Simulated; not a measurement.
SiN$_{3}$H$_{9}$S: several calculations on one system

**1. Relaxation**

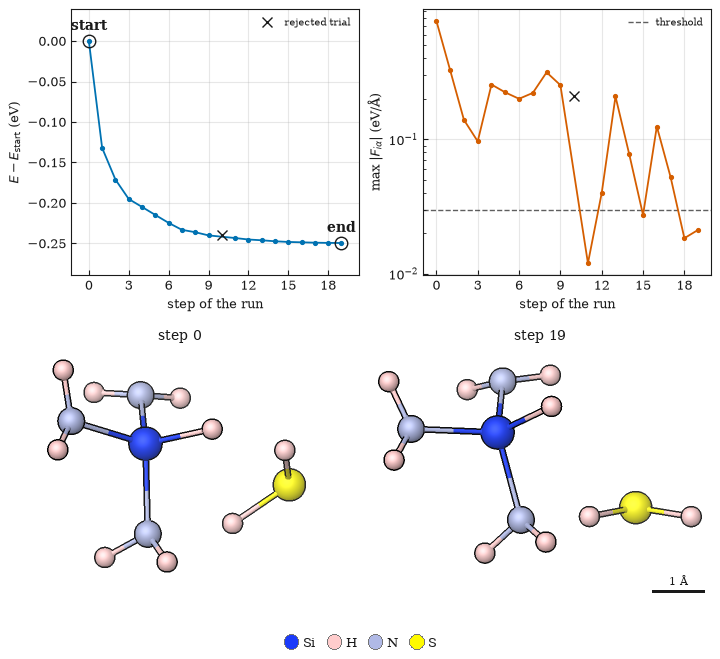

First and last geometry of a relaxation of SiN$_{3}$H$_{9}$S, with the history of the run. The picture is a ball-and-stick view, seen at a tilt.

The run was meant to prepare an end point of a later path (reaction) calculation, from a guessed geometry; whether the relaxed structure still is that end point isn't judged here.

All numbers below come from RKS PBE/6-31G*. Set-up: no spin polarisation; force threshold 0.03 eV/Å; at most 50 steps.

### Read the history and describe the run.

It converged. The atom that moves furthest after the best rigid fit is an H atom (1.93 Å). Largest moves by element: H 1.93 Å, S 0.88 Å, N 0.46 Å, Si 0.38 Å. Among the contacts that change: H–Si 1.477 → 1.504 Å, H–S 1.384 → 1.360 Å, H–S 1.383 → 1.394 Å, N–Si 1.727 → 1.732 Å. Among the angles between lasting bonds that change: H–S–H 89.4° → 93.0°, H–Si–N 117.5° → 120.1°, H–N–H 111.8° → 109.7°. Over 18 accepted moves (19 points after the start) the energy falls by 0.249 eV. The largest force component goes from 0.76 to 0.021 eV/Å. The line search rejected the trial step at point 10 of the run, counted from 0. The forces were under the threshold at step 11 (counted from 0), but the run went on from there. Cost: 54 s on 2 threads of Arm Neoverse V1 (shared host), peak memory 0.15 GiB.

**2. Relaxation**

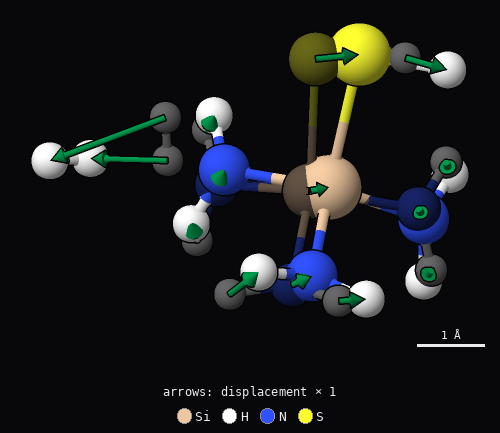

This is a relaxation of SiN₃H₉S. The starting structure is drawn faded, the final one solid; green arrows show the displacements, at their true length. The two geometries are superimposed by the best rigid fit.

A ball-and-stick model, seen at a tilt.

The run was meant to prepare an end point of a later path (reaction) calculation, from a guessed geometry; whether the relaxed structure still is that end point isn't judged here.

Theory: RKS PBE/6-31G*. Set-up: no spin polarisation; force threshold 0.03 eV/Å; at most 50 steps.

Describe the change and its energy.

After 18 accepted moves (19 points after the start) the energy has fallen by 29.5 kJ/mol. The largest force component goes from 1.4 to 0.011 eV/Å. The line search rejected the trial step at point 7 of the run, counted from 0. The atom that moves furthest after the best rigid fit is an H atom (1.89 Å). Largest moves by element: H 1.89 Å, S 0.68 Å, N 0.44 Å, Si 0.29 Å. Near-neighbour distances that change, for instance: H–H 0.713 → 0.754 Å, S–Si 2.167 → 2.176 Å, N–Si 1.749 → 1.745 Å. Bond angles that change, for instance: Si–S–H 91.6° → 94.5°.

Limits of the set-up: the start holds two separate molecules, 2.2 Å apart at their closest, whose relative position is a soft coordinate and is computed without a dispersion correction.

**3. Path**

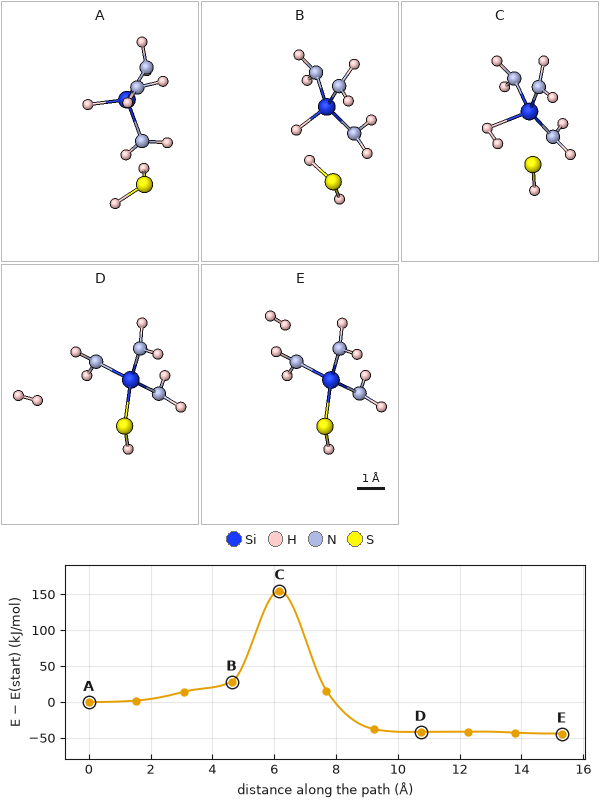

A search for the minimum-energy path of SiN3H9S by the nudged elastic band. Images are numbered from 0 (start) to 10 (end). Frames A to E are images 0, 3, 4, 7, 10. The picture is a ball-and-stick view, seen from a free direction.

Method: RKS PBE/6-31G*. Set-up: 9 movable images; climbing image; force threshold 0.05 eV/Å; iteration limit 60; starting path through a guess of the saddle point.

Describe the mechanism and the energy profile.

Answer. Breaking: H–S (1.36 → 5.00 Å), H–Si (1.50 → 3.78 Å). Forming: H–H (4.48 → 0.75 Å), S–Si (4.08 → 2.18 Å). The energy climbs by 155.3 kJ/mol to image 4 and then falls by 199.3 kJ/mol, so the end point sits at −43.9 kJ/mol. The band converged in 35 iterations. The largest component of the band force went from 24 to 0.023 eV/Å. The climbing image converged on the top of the path. Its vibrational analysis gives one imaginary mode (771i cm⁻¹), as a transition state must have.

Cost: 13 min on 2 threads of Arm Neoverse V1, on a shared host, peak memory 0.16 GiB.
